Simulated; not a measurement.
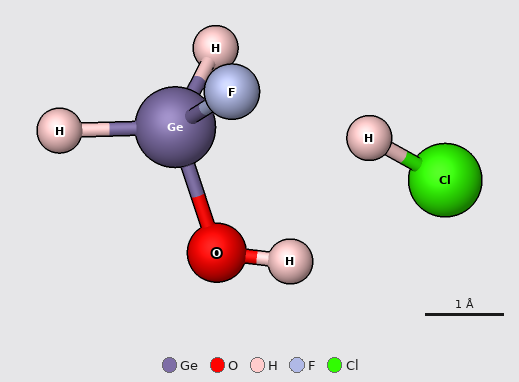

Fig. 1: The structure as given in the input (ball-and-stick view, seen at a tilt). Sticks mark near contacts. Bond lengths as drawn: Cl–H 1.29 Å, F–Ge 1.76 Å, Ge–H 1.52 Å, Ge–O 1.74 Å and H–O 0.96 Å.

Run report: GeH₄ClOF, nudged elastic band (part 1 of 2)

System: GeH₄ClOF.
Method: RKS BHLYP-D4/def2-SVP.

The run did not end well. One setting was made poor on purpose. It belongs to a series of runs on one base structure; here: band between the two ends.

**The input**
```yaml
crystal:
  periodic: [false, false, false]
  atoms:
    - { symbol: Ge, position_ang: [-0.373176, 0.222622, 0.015412] }
    - { symbol: O, position_ang: [-0.795611, 0.18353, 1.70485] }
    - { symbol: H, position_ang: [-0.515327, -0.609558, 2.164988] }
    - { symbol: F, position_ang: [1.356852, -0.071442, -0.052739] }
    - { symbol: H, position_ang: [-0.601973, 1.634988, -0.487337] }
    - { symbol: H, position_ang: [-0.980814, -0.911774, -0.797198] }
    - { symbol: Cl, position_ang: [1.363093, -2.338158, 2.000882] }
    - { symbol: H, position_ang: [1.770256, -1.44171, 1.165641] }
basis:
  gaussian: { orbitals: def2-SVP }
hamiltonian:
  xc: { name: BHLYP }
  dispersion: d4
neb:
  order_check: false
  images: 7
  f_tol: 0.03
  max_iterations: 10
  final_atoms:
    - { symbol: Ge, position_ang: [0.42403932, -0.21108071, -0.27781806] }
    - { symbol: O, position_ang: [-0.59518539, -0.2717933, 2.23889638] }
    - { symbol: H, position_ang: [-1.30505061, -0.88523089, 2.42352439] }
    - { symbol: F, position_ang: [1.05902455, -0.13911949, -1.88960098] }
    - { symbol: H, position_ang: [0.47808593, 1.2140698, 0.2251442] }
    - { symbol: H, position_ang: [-0.88898879, -0.9514771, -0.42796758] }
    - { symbol: Cl, position_ang: [1.87718238, -1.44027767, 0.75359814] }
    - { symbol: H, position_ang: [0.17419261, -0.64659264, 2.66872251] }
  initial_path:
    images:
      - { positions_ang: [[-0.373176, 0.222622, 0.015412], [-0.795611, 0.18353, 1.70485], [-0.515327, -0.609558, 2.164988], [1.356852, -0.071442, -0.052739], [-0.601973, 1.634988, -0.487337], [-0.980814, -0.911774, -0.797198], [1.363093, -2.338158, 2.000882], [1.770256, -1.44171, 1.165641]] }
      - { positions_ang: [[-0.27032388, 0.17540882, 0.01492171], [-0.61663209, 0.12050402, 1.81056069], [-0.63783398, -0.54898725, 2.22364612], [1.43040978, -0.03779745, -0.1535767], [-0.61828022, 1.55647212, -0.48580171], [-0.8997683, -0.98526134, -0.74862665], [1.35122726, -2.25301806, 1.69644496], [1.48450142, -1.35882286, 1.35693058]] }
      - { positions_ang: [[-0.16747176, 0.12819564, 0.01443142], [-0.43765318, 0.05747804, 1.91627138], [-0.76034095, -0.4884165, 2.28230423], [1.50396756, -0.0041529, -0.2544144], [-0.63458743, 1.47795625, -0.48426642], [-0.8187226, -1.05874869, -0.7000553], [1.33936153, -2.16787813, 1.39200792], [1.19874684, -1.27593572, 1.54822017]] }
      - { positions_ang: [[-0.06461964, 0.08098247, 0.01394113], [-0.25867426, -0.00554794, 2.02198207], [-0.88284793, -0.42784575, 2.34096235], [1.57752534, 0.02949166, -0.3552521], [-0.65089465, 1.39944037, -0.48273113], [-0.7376769, -1.13223603, -0.65148395], [1.32749579, -2.08273819, 1.08757088], [0.91299225, -1.19304859, 1.73950975]] }
      - { positions_ang: [[0.03823248, 0.03376929, 0.01345084], [-0.07969535, -0.06857392, 2.12769276], [-1.00535491, -0.367275, 2.39962046], [1.65108311, 0.06313621, -0.4560898], [-0.66720186, 1.3209245, -0.48119584], [-0.6566312, -1.20572337, -0.6029126], [1.31563005, -1.99759825, 0.78313383], [0.62723767, -1.11016145, 1.93079934]] }
      - { positions_ang: [[0.13468419, -0.02744321, -0.05936638], [-0.20856786, -0.11937877, 2.15549367], [-1.08027883, -0.49676397, 2.40559645], [1.50306847, 0.01257229, -0.8144676], [-0.38087991, 1.29421082, -0.30461083], [-0.7147206, -1.1421618, -0.55917635], [1.45601813, -1.85826811, 0.77574991], [0.5139764, -0.99426925, 2.11528013]] }
      - { positions_ang: [[0.2311359, -0.08865571, -0.13218361], [-0.33744037, -0.17018361, 2.18329457], [-1.15520276, -0.62625294, 2.41157243], [1.35505383, -0.03799164, -1.17284539], [-0.09455797, 1.26749715, -0.12802582], [-0.77280999, -1.07860024, -0.51544009], [1.59640621, -1.71893796, 0.76836599], [0.40071514, -0.87837705, 2.29976093]] }
      - { positions_ang: [[0.32758761, -0.14986821, -0.20500083], [-0.46631288, -0.22098845, 2.21109548], [-1.23012668, -0.75574191, 2.41754841], [1.20703919, -0.08855556, -1.53122319], [0.19176398, 1.24078347, 0.04855919], [-0.83089939, -1.01503867, -0.47170384], [1.73679429, -1.57960781, 0.76098206], [0.28745387, -0.76248485, 2.48424172]] }
      - { positions_ang: [[0.42403932, -0.21108071, -0.27781806], [-0.59518539, -0.2717933, 2.23889638], [-1.30505061, -0.88523089, 2.42352439], [1.05902455, -0.13911949, -1.88960098], [0.47808593, 1.2140698, 0.2251442], [-0.88898879, -0.9514771, -0.42796758], [1.87718238, -1.44027767, 0.75359814], [0.17419261, -0.64659264, 2.66872251]] }
```

Hardware: 2 threads of Arm Neoverse V2, 24 GiB of memory available, shared host.

Run as:
```bash
dft run input.yaml --threads 2 --pin off --max-ram 3072MiB --backend cpu --events-out ev --progress --plain --runs-dir out
```

**Output**
```
Engine: dft, aarch64-unknown-linux-gnu
Functional definition: BHLYP
  parameter a = 0.5
  exchange = (1 - a)*b88_x + a*exact_x
  correlation = lyp_c
1013 factors; integrals over basis functions are off by at most 3.6e-4 eV
mean field evaluation 1: about -73849.9447 eV, gradient 5.1e1 eV
mean field evaluation 2: about -73847.7327 eV, gradient 6.3e1 eV
mean field evaluation 4: about -73854.1992 eV, gradient 1.9e0 eV
mean field evaluation 8: about -73854.2362 eV, gradient 8.9e-2 eV
mean field evaluation 16: about -73854.2362 eV, gradient 7.1e-5 eV
mean field -73854.23620300 eV, -2714.0931202609 hartree, gradient 7.1e-5 eV, S^2 0.000000; 0 other end points of the search recorded, 0 dependent functions left out
the calculation of the forces begins
reference -73854.23636157 eV, -2714.0931260884 hartree; 35, 35 occupied and 63, 63 virtual orbitals, 1013 factors
1012 factors; integrals over basis functions are off by at most 8.2e-4 eV
mean field evaluation 32: about -73854.5595 eV, gradient 7.6e-5 eV
mean field -73854.55948967 eV, -2714.1050008271 hartree, gradient 7.6e-5 eV, S^2 0.000000; 0 other end points of the search recorded, 0 dependent functions left out
[... from here on the field's lines of each further geometry are left out, up to the last ...]
NEB iter   1: max|band force component| = 3.732e1 eV/Å  barrier→ = 8.0491 eV  barrier← = 8.3832 eV  Δτ_max = 0.2000 Å  (241 SCF iters)
NEB iter   2: max|band force component| = 8.204e0 eV/Å  barrier→ = 1.3382 eV  barrier← = 1.6723 eV  Δτ_max = 0.1994 Å  (226 SCF iters)
NEB iter   3: max|band force component| = 4.233e0 eV/Å  barrier→ = 1.1342 eV  barrier← = 1.4683 eV  Δτ_max = 0.1992 Å  (212 SCF iters)
NEB iter   4: max|band force component| = 1.499e0 eV/Å  barrier→ = 1.0824 eV  barrier← = 1.4166 eV  Δτ_max = 0.1975 Å  (215 SCF iters)
NEB iter   5: max|band force component| = 4.872e-1 eV/Å  barrier→ = 1.0488 eV  barrier← = 1.3830 eV  CI = image 4  Δτ_max = 0.1691 Å  (216 SCF iters)
NEB iter   6: max|band force component| = 1.145e0 eV/Å  barrier→ = 1.0497 eV  barrier← = 1.3839 eV  CI = image 4  Δτ_max = 0.0860 Å  (215 SCF iters)
NEB iter   7: max|band force component| = 2.687e-1 eV/Å  barrier→ = 1.0314 eV  barrier← = 1.3655 eV  CI = image 4  Δτ_max = 0.1685 Å  (220 SCF iters)
NEB iter   8: max|band force component| = 4.203e-1 eV/Å  barrier→ = 1.0114 eV  barrier← = 1.3455 eV  CI = image 4  Δτ_max = 0.0866 Å  (215 SCF iters)
NEB iter   9: max|band force component| = 2.413e-1 eV/Å  barrier→ = 1.0028 eV  barrier← = 1.3370 eV  CI = image 4  Δτ_max = 0.0865 Å  (215 SCF iters)
the calculation of the forces begins
reference -73854.21809408 eV, -2714.0924547705 hartree; 35, 35 occupied and 63, 63 virtual orbitals, 1012 factors
these checks for a lower state are left out or cut short: starts, cluster_reference, orbital_swaps, neighbouring_geometries, increment
1012 factors; integrals over basis functions are off by at most 7.7e-4 eV
mean field -73854.51689055 eV, -2714.1034353381 hartree, gradient 2.6e-5 eV, S^2 0.000000; 0 other end points of the search recorded, 0 dependent functions left out
the calculation of the forces begins
reference -73854.51704276 eV, -2714.1034409318 hartree; 35, 35 occupied and 63, 63 virtual orbitals, 1012 factors
NEB iter  10: max|band force component| = 1.806e-1 eV/Å  barrier→ = 0.9978 eV  barrier← = 1.3319 eV  CI = image 4  Δτ_max = 0.0867 Å  (218 SCF iters)
```

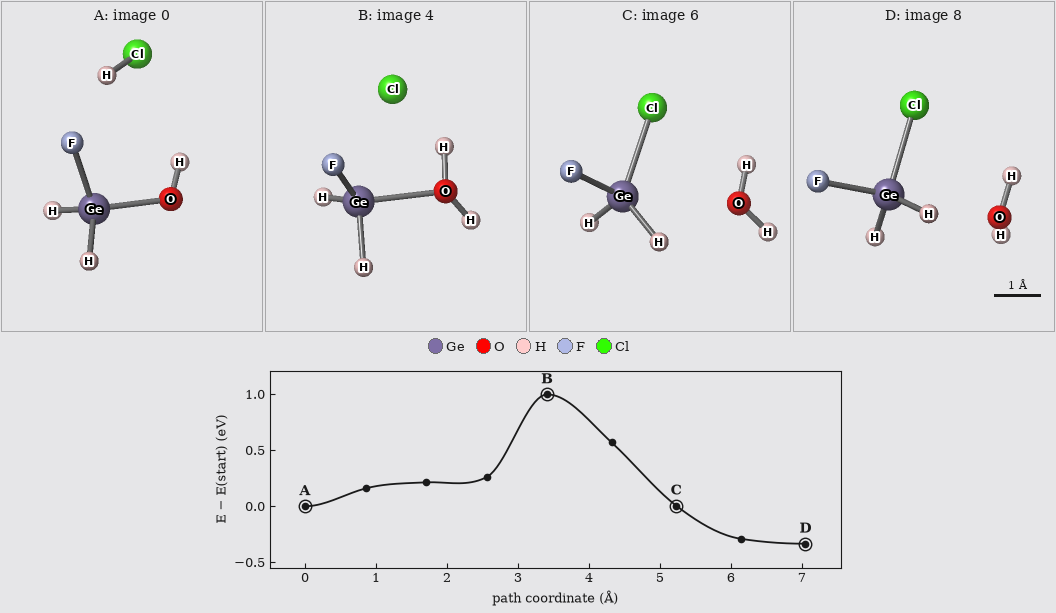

Fig. 2: Images of the last band (counted from 0; ball-and-stick, seen at a tilt) above the energy along the path; the line is a cubic interpolation that uses the forces. The highest image is number 4, 0.998 eV above the start and 1.332 eV above the end (the climbing image); the end lies 0.334 eV below the start. The path is 7.05 Å long. The band had not converged after 10 iterations.
